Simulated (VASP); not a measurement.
LiF: potential calculation

LiF (Fm-3m, 2 atoms in the cell), computed with Kohn-Sham DFT of a periodic cell, PBE, VASP PAW PBE potentials, recommended, no spin polarisation (VASP 6.6.1).

The structure was built on a prototype by a generator; it need not be a known phase.

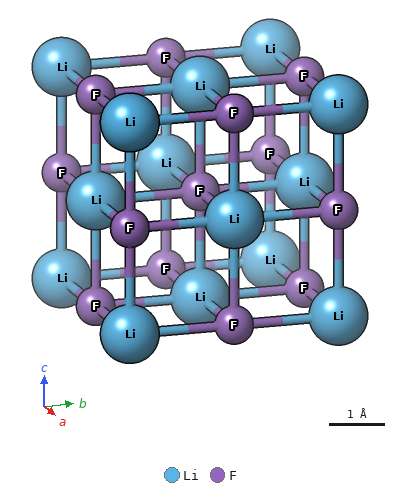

Fig. 1: The structure (ball-and-stick view of the cell 4 times as large as that of the calculation, set on its symmetry axes, seen slightly off an axis).

INCAR:
```
PREC = Accurate ; ENCUT = 520
EDIFF = 1E-6 ; ISMEAR = 0
SIGMA = 0.02 ; LREAL = F
LASPH = T ; NELM = 80
ALGO = Fast ; ISIF = 2
LWAVE = F ; LCHARG = T
GGA = PE ; LVHAR = T
```

KPOINTS:
```
regular mesh
0
Gamma
  12 12 12
```

POSCAR:
```
LiF
1.0
    0.0000000000      2.0100000000      2.0100000000
    2.0100000000      0.0000000000      2.0100000000
    2.0100000000      2.0100000000      0.0000000000
Li F
1 1
Direct
    0.0000000000      0.0000000000      0.0000000000
    0.5000000000      0.5000000000      0.5000000000
```

Hardware: 1 thread of AMD EPYC (Zen 3), 64 GiB of memory available, shared host.

Launched with:
```bash
cat potpaw_PBE.64/Li_sv/POTCAR potpaw_PBE.64/F/POTCAR > POTCAR
mpirun -np 1 vasp_std > vasp.out
```

OSZICAR:
```
N       E                     dE             d eps       ncg     rms          rms(c)
DAV:   1     0.277769508717E+02    0.27777E+02   -0.58224E+03  1400   0.115E+03
DAV:   2    -0.927880194330E+01   -0.37056E+02   -0.36379E+02  1428   0.201E+02
DAV:   3    -0.101336794463E+02   -0.85488E+00   -0.85165E+00  1682   0.289E+01
DAV:   4    -0.101465590693E+02   -0.12880E-01   -0.12869E-01  1722   0.333E+00
DAV:   5    -0.101467013979E+02   -0.14233E-03   -0.14233E-03  1740   0.205E-01    0.454E+00
RMM:   6    -0.962210831562E+01    0.52459E+00   -0.11769E+00  1498   0.100E+01    0.130E+00
RMM:   7    -0.963019714125E+01   -0.80888E-02   -0.38384E-02  1708   0.209E+00    0.917E-01
RMM:   8    -0.963701038092E+01   -0.68132E-02   -0.17148E-02  1754   0.187E+00    0.264E-01
RMM:   9    -0.963603892273E+01    0.97146E-03   -0.23428E-03  1835   0.520E-01    0.111E-01
RMM:  10    -0.963603634106E+01    0.25817E-05   -0.11428E-03  1887   0.358E-01    0.220E-02
RMM:  11    -0.963611375539E+01   -0.77414E-04   -0.34793E-04  1885   0.177E-01    0.164E-02
RMM:  12    -0.963613506671E+01   -0.21311E-04   -0.12042E-04  1977   0.936E-02    0.125E-02
RMM:  13    -0.963614335181E+01   -0.82851E-05   -0.51499E-05  1815   0.540E-02    0.125E-02
RMM:  14    -0.963614752256E+01   -0.41708E-05   -0.19757E-05  1796   0.386E-02    0.136E-02
RMM:  15    -0.963614694295E+01    0.57961E-06   -0.82236E-06  1628   0.236E-02
   1 F= -.96361469E+01 E0= -.96361469E+01  d E =-.479770E-36
```

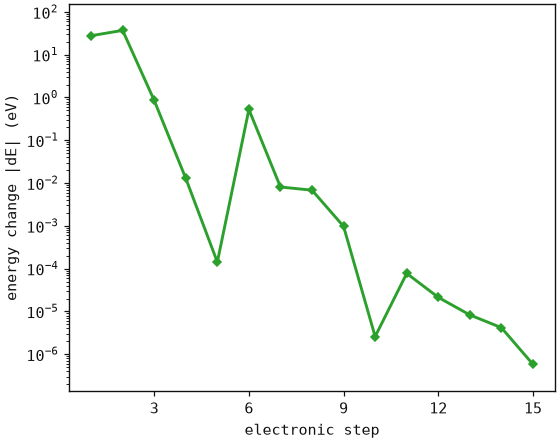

Fig. 2: Convergence of the self-consistent field: energy change |dE| against the electronic step. It takes 15 electronic steps. The density is held fixed in the first few steps, and dE rises again when its update begins.

Parts of OUTCAR:
```
PREC = Accurate
   ENCUT = 520
   EDIFF = 1E-6
   ISMEAR = 0
   LREAL = F
   LASPH = T
   NELM = 80
   ISIF = 2
   GGA = PE

 ion  position               nearest neighbor table
   1  0.000  0.000  0.000-   2 2.01   2 2.01   2 2.01   2 2.01   2 2.01   2 2.01
   2  0.500  0.500  0.500-   1 2.01   1 2.01   1 2.01   1 2.01   1 2.01   1 2.01

  LATTYP: Found a face centered cubic cell.
 ALAT       =     4.0200000000

  Lattice vectors:

 A1 = (   0.0000000000,   2.0100000000,   2.0100000000)
 A2 = (   2.0100000000,   0.0000000000,   2.0100000000)
 A3 = (   2.0100000000,   2.0100000000,   0.0000000000)

Analysis of symmetry for initial positions (statically):
=====================================================================
 Subroutine PRICEL returns:
 Original cell was already a primitive cell.

 Routine SETGRP: Setting up the symmetry group for a
 face centered cubic supercell.

 Subroutine GETGRP returns: Found 48 space group operations
 (whereof 48 operations were pure point group operations)
 out of a pool of 48 trial point group operations.

The static configuration has the point symmetry O_h .

Analysis of symmetry for dynamics (positions and initial velocities):
=====================================================================
 Subroutine PRICEL returns:
 Original cell was already a primitive cell.

 Routine SETGRP: Setting up the symmetry group for a
 face centered cubic supercell.

 Subroutine GETGRP returns: Found 48 space group operations
 (whereof 48 operations were pure point group operations)
 out of a pool of 48 trial point group operations.

The dynamic configuration has the point symmetry O_h .

 Subroutine INISYM returns: Found 48 space group operations
 (whereof 48 operations are pure point group operations),
 and found     1 'primitive' translations

----------------------------------------------------------------------------------------

                                     Primitive cell

  volume of cell :      16.2412

  direct lattice vectors                    reciprocal lattice vectors
     0.000000000  2.010000000  2.010000000    -0.248756219  0.248756219  0.248756219
     2.010000000  0.000000000  2.010000000     0.248756219 -0.248756219  0.248756219
     2.010000000  2.010000000  0.000000000     0.248756219  0.248756219 -0.248756219

  length of vectors
     2.842569260  2.842569260  2.842569260     0.430858410  0.430858410  0.430858410

  position of ions in fractional coordinates (direct lattice)
     0.000000000  0.000000000  0.000000000
     0.500000000  0.500000000  0.500000000

  ion indices of the primitive-cell ions
   primitive index   ion index
                 1           1
                 2           2

----------------------------------------------------------------------------------------

 KPOINTS: regular mesh

Automatic generation of k-mesh.
 Grid dimensions read from file:
 generate k-points for:   12   12   12

 Generating k-lattice:

  Cartesian coordinates                     Fractional coordinates (reciprocal lattice)
    -0.020729685  0.020729685  0.020729685     0.083333333  0.000000000  0.000000000
     0.020729685 -0.020729685  0.020729685     0.000000000  0.083333333  0.000000000
     0.020729685  0.020729685 -0.020729685     0.000000000  0.000000000  0.083333333

  Length of vectors
     0.035904867  0.035904867  0.035904867

  Shift w.r.t. Gamma in fractional coordinates (k-lattice)
     0.000000000  0.000000000  0.000000000

 Subroutine IBZKPT returns following result:
 ===========================================

 Found     72 irreducible k-points:

 Following reciprocal coordinates:
            Coordinates               Weight
  0.000000  0.000000  0.000000      1.000000
  0.083333  0.000000  0.000000      8.000000
  0.166667  0.000000  0.000000      8.000000
  0.250000  0.000000  0.000000      8.000000
  0.333333  0.000000  0.000000      8.000000
  0.416667  0.000000  0.000000      8.000000
  0.500000  0.000000  0.000000      4.000000
  0.083333  0.083333  0.000000      6.000000
  0.166667  0.083333  0.000000     24.000000
  0.250000  0.083333  0.000000     24.000000
  0.333333  0.083333  0.000000     24.000000
  0.416667  0.083333  0.000000     24.000000
  0.500000  0.083333  0.000000     24.000000
 -0.416667  0.083333  0.000000     24.000000
 -0.333333  0.083333  0.000000     24.000000
 -0.250000  0.083333  0.000000     24.000000
 -0.166667  0.083333  0.000000     24.000000
 -0.083333  0.083333  0.000000     12.000000
  0.166667  0.166667  0.000000      6.000000
  0.250000  0.166667  0.000000     24.000000
  0.333333  0.166667  0.000000     24.000000
  0.416667  0.166667  0.000000     24.000000
  0.500000  0.166667  0.000000     24.000000
 -0.416667  0.166667  0.000000     24.000000
 [... further k-points ...]
   k-points           NKPTS =     72   k-points in BZ     NKDIM =     72   number of bands    NBANDS=      9
   number of dos      NEDOS =    301   number of ions     NIONS =      2
   total plane-waves  NPLWV =  13824
   dimension x,y,z NGX =    24 NGY =   24 NGZ =   24
   dimension x,y,z NGXF=    48 NGYF=   48 NGZF=   48
   ions per type =               1   1
   NGX,Y,Z   is equivalent  to a cutoff of  14.04, 14.04, 14.04 a.u.
   NGXF,Y,Z  is equivalent  to a cutoff of  28.07, 28.07, 28.07 a.u.
 SYSTEM =  unknown system
   PREC   = accura    normal or accurate (medium, high low for compatibility)
   ISTART =      0    job   : 0-new  1-cont  2-samecut
   ICHARG =      2    charge: 1-file 2-atom 10-const
   ISPIN  =      1    spin polarized calculation?
   LNONCOLLINEAR =      F non collinear calculations
   LSORBIT =      F    spin-orbit coupling
   LASPH  =      T    aspherical Exc in radial PAW
   ENCUT  =  520.0 eV  38.22 Ry    6.18 a.u.   5.29  5.29  5.29*2*pi/ulx,y,z
   NELM   =     80;   NELMIN=  2; NELMDL= -5     # of ELM steps
   EDIFF  = 0.1E-05   stopping-criterion for ELM
   LREAL  =      F    real-space projection
   EDIFFG = 0.1E-04   stopping-criterion for IOM
   NSW    =      0    number of steps for IOM
   IBRION =     -1    ionic relax: 0-MD 1-quasi-New 2-CG
   NFREE  =      0    steps in history (QN), initial steepest desc. (CG)
   ISIF   =      2    stress and relaxation
   ISYM   =      2    0-nonsym 1-usesym 2-fastsym
   POTIM  = 0.5000    time-step for ionic-motion
   TEBEG  =    0.0;   TEEND  =   0.0 temperature during run
   PSTRESS=    0.0 pullay stress
   NELECT =      10.0000    total number of electrons
   NUPDOWN=      -1.0000    fix difference up-down
   EMIN   =  10.00;   EMAX   =-10.00  energy-range for DOS
   EFERMI =   0.00;   METHOD = LEGACY
   ISMEAR =     0;   SIGMA  =   0.02  broadening in eV -4-tet -1-fermi 0-gaus
   EFERMI_NEDOS =   21; number of points for ismear=-14 and -15
   IALGO  =     68    algorithm
   IMIX   =      4    mixing-type and parameters
     AMIX     =   0.40;   BMIX     =  1.00
     AMIX_MAG =   1.60;   BMIX_MAG =  1.00
  volume/ion in A,a.u.               =       8.12        54.80
  Fermi-wavevector in a.u.,A,eV,Ry     =   1.392736  2.631889 26.391402  1.939713
  Thomas-Fermi vector in A             =   2.516450
   LORBIT       =      0    0 simple, 1 ext, 2 COOP (PROOUT), +10 PAW based schemes
   GGA     = PE    functional components
   LHFCALC =     F    Hartree Fock is set to
   AEXX    =    0.0000 exact exchange contribution
   IVDW    =     0    specifies the selected vdW correction
   LEPSILON=     F    determine dielectric tensor
   LRPA    =     F    only Hartree local field effects (RPA)
 non-spin polarized calculation
 RMM-DIIS sequential band-by-band and
 Gauss-broadening in eV      SIGMA  =   0.02
  energy-cutoff  :      520.00
  volume of cell :       16.24
 maximum number of plane-waves:       448
 NGX is ok and might be reduce to    24
   NGX = 11   NGY = 11   NGZ = 11

 number of electron      10.0000000 magnetization

 number of electron       9.9999993 magnetization

 Free energy of the ion-electron system (eV)
  ---------------------------------------------------
  ext. energy  EPLUGINS =         0.00000000
  ---------------------------------------------------
  free energy    TOTEN  =        -9.63614694 eV

  energy without entropy =       -9.63614694  energy(sigma->0) =       -9.63614694

 E-fermi :  -0.8084     XC(G=0): -10.0119     alpha+bet :-13.1832

 val. band max:       -0.9806777353   @ k =   0.0000   0.0000   0.0000
 cond. band min:       8.1658881628   @ k =   0.0000   0.0000   0.0000
 fundamental gap:      9.1465658981
 Fermi energy:        -0.8083837619

 k-point     1 :       0.0000    0.0000    0.0000
  band No.  band energies     occupation
      1     -41.8932      2.00000
      2     -20.9705      2.00000
      3      -0.9807      2.00000
      4      -0.9807      2.00000
      5      -0.9807      2.00000
      6       8.1659      0.00000
      7      23.0680      0.00000
      8      23.3837      0.00000
      9      23.3985      0.00000

 k-point     2 :       0.0833    0.0000    0.0000
  band No.  band energies     occupation
      1     -41.8893      2.00000
      2     -20.9436      2.00000
      3      -1.1854      2.00000
      4      -0.9970      2.00000
      5      -0.9970      2.00000
      6       8.3690      0.00000
      7      20.8422      0.00000
      8      22.0471      0.00000
      9      22.0472      0.00000

 k-point     3 :       0.1667    0.0000    0.0000
  band No.  band energies     occupation
      1     -41.8784      2.00000
      2     -20.8674      2.00000
      3      -1.7085      2.00000
      4      -1.0408      2.00000
      5      -1.0408      2.00000
      6       8.8731      0.00000
      7      18.6107      0.00000
      8      20.7829      0.00000
      9      20.7830      0.00000

 k-point     4 :       0.2500    0.0000    0.0000
  band No.  band energies     occupation
      1     -41.8635      2.00000
      2     -20.7599      2.00000
      3      -2.3585      2.00000
      4      -1.0991      2.00000
      5      -1.0991      2.00000
      6       9.4117      0.00000
      7      17.0162      0.00000
      8      19.6238      0.00000
      9      19.6239      0.00000

 k-point     5 :       0.3333    0.0000    0.0000
  band No.  band energies     occupation
      1     -41.8483      2.00000
      2     -20.6478      2.00000
      3      -2.9560      2.00000
      4      -1.1556      2.00000
      5      -1.1556      2.00000
      6       9.7414      0.00000
      7      16.1554      0.00000
      8      18.7206      0.00000
      9      18.7207      0.00000

 [... the levels of 18 k-points are left out ...]

 k-point    24 :      -0.4167    0.1667    0.0000
  band No.  band energies     occupation
      1     -41.8286      2.00000
      2     -20.4609      2.00000
      3      -3.3734      2.00000
      4      -1.9124      2.00000
      5      -1.3338      2.00000
      6      10.9074      0.00000
      7      15.0803      0.00000
      8      18.1664      0.00000
      9      18.2046      0.00000

 [... further k-points ...]

------------------------ aborting loop because EDIFF is reached ----------------------------------------

  FORCE on cell =-STRESS in cart. coord.  units (eV):
  Direction    XX          YY          ZZ          XY          YZ          ZX
  --------------------------------------------------------------------------------------
  -------------------------------------------------------------------------------------
  Total        0.2046785      0.2046785      0.2046785      0.0000000     -0.0000000      0.0000000
  in kB       20.1913198     20.1913198     20.1913198      0.0000000     -0.0000000      0.0000000
  external PRESSURE =      20.1913198 kB  Pullay stress =       0.0000000 kB

 VOLUME and BASIS-vectors are now :
 -----------------------------------------------------------------------------
  energy-cutoff  :      520.00
  volume of cell :       16.24
      direct lattice vectors                 reciprocal lattice vectors
     0.000000000  2.010000000  2.010000000    -0.248756219  0.248756219  0.248756219
     2.010000000  0.000000000  2.010000000     0.248756219 -0.248756219  0.248756219
     2.010000000  2.010000000  0.000000000     0.248756219  0.248756219 -0.248756219

 POSITION                                       TOTAL-FORCE (eV/Angst)
 -----------------------------------------------------------------------------------
      0.00000      0.00000      0.00000        -0.000000      0.000000     -0.000000
      2.01000      2.01000      2.01000         0.000000     -0.000000      0.000000
 -----------------------------------------------------------------------------------
    total drift:                               -0.000000     -0.000000      0.000000

  FREE ENERGIE OF THE ION-ELECTRON SYSTEM (eV)
  ---------------------------------------------------
  free  energy   TOTEN  =        -9.6361469429 eV

  energy  without entropy=       -9.6361469429  energy(sigma->0) =       -9.63614694
```

CONTCAR:
```
LiF
   1.00000000000000
     0.0000000000000000    2.0099999999999998    2.0099999999999998
     2.0099999999999998    0.0000000000000000    2.0099999999999998
     2.0099999999999998    2.0099999999999998    0.0000000000000000
  Li              F
     1     1
Direct
     0.0000000000000000    0.0000000000000000    0.0000000000000000
     0.5000000000000000    0.5000000000000000    0.5000000000000000

  0.00000000E+00  0.00000000E+00  0.00000000E+00
  0.00000000E+00  0.00000000E+00  0.00000000E+00
```

Key numbers:

| quantity | value |
| --- | --- |
| outcome | converged |
| space group (tolerance 0.01 Å) | Fm-3m (225) |
| electrons treated | 10 |
| free energy | −9.6361 eV |
| Fermi energy of the self-consistent step | −0.808 eV |
| gap on the k-point mesh | 9.15 eV |
| pressure | 2.02 GPa |
| largest force (length of the vector) | under 0.001 eV/Å |
| wall time | 24 s |
| peak memory | 0.1 GiB |
